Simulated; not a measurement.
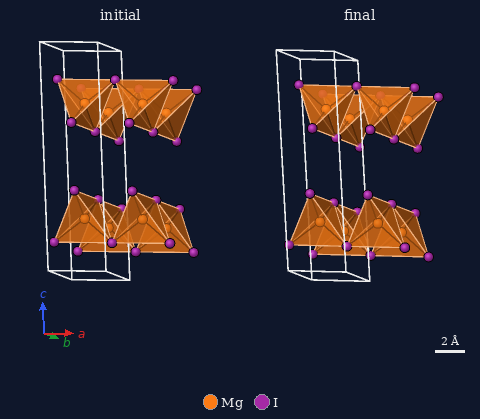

The structure of a crystal of MgI₂ (a generated structure, set up in P-1) before (left) and after (right) a relaxation, at one scale.

A polyhedral model of the cell of the calculation, repeated 2 × 2 × 1 with one cell outlined, seen from a free direction.

Theory: DFT PBE, scalar-relativistic, plane waves, PAW.

Input
```yaml
crystal:
  lattice:
    - [4.3993444, 0.0, 0.0]
    - [-0.0017565, 4.4007033, 0.0]
    - [-1.1336343, -1.5956483, 15.9924573]
  atoms:
    - { symbol: Mg, position: [0.595024, 0.359076, 0.74644] }
    - { symbol: Mg, position: [0.404976, 0.640924, 0.25356] }
    - { symbol: I, position: [0.122185, 0.396938, 0.851761] }
    - { symbol: I, position: [0.877815, 0.603062, 0.148239] }
    - { symbol: I, position: [0.568182, 0.820926, 0.641162] }
    - { symbol: I, position: [0.431818, 0.179074, 0.358838] }
basis:
  ecutwfc: 420
kpoints:
  mp_grid: { grid: [6, 6, 2] }
hamiltonian:
  xc: pbe
scf:
  occupations: { method: fixed }
output:
  forces: true
  stress: true
  eigenvalues: true
relax:
  adjacent_minimum: "off"
  f_tol: 0.001
  max_steps: 60
  cell: { stress_tol: 0.01 }
```

Run as
```bash
dft run input.yaml --threads 4 --pin off --max-ram 8192MiB --backend cpu --events-out ev --progress --plain --runs-dir out
```

What changed between the two?

Answer. Over 14 accepted moves (15 points after the start) the energy falls by 0.4 meV per atom. Largest force component: 0.0021 eV/Å at the start, 0.0008 eV/Å at the end. Pressure: −0.02 GPa at the start and 0.00 GPa at the end. The SCF was repeated once at an unchanged geometry on a basis and grid sized afresh for the cell, which shifted the energy by 0.1 meV per atom at most. The largest moves relative to the cell, 0.38 Å, are those of I3 and I4. I4 goes roughly along [−3 1 0]. Largest moves by element: I 0.38 Å, Mg 0.33 Å. The volume changes by −3.9 %, with a 4.399 → 4.400 Å (0.0 %), b 4.401 → 4.400 Å (0.0 %), c 16.112 → 15.538 Å (−3.6 %), α 95.7° → 96.2°, β 94.0° → 95.6°. The space group stays P-1 (No. 2). The run took 2.9 min on 4 threads of Arm Neoverse V1, with other jobs on the host, peak memory 0.96 GiB.
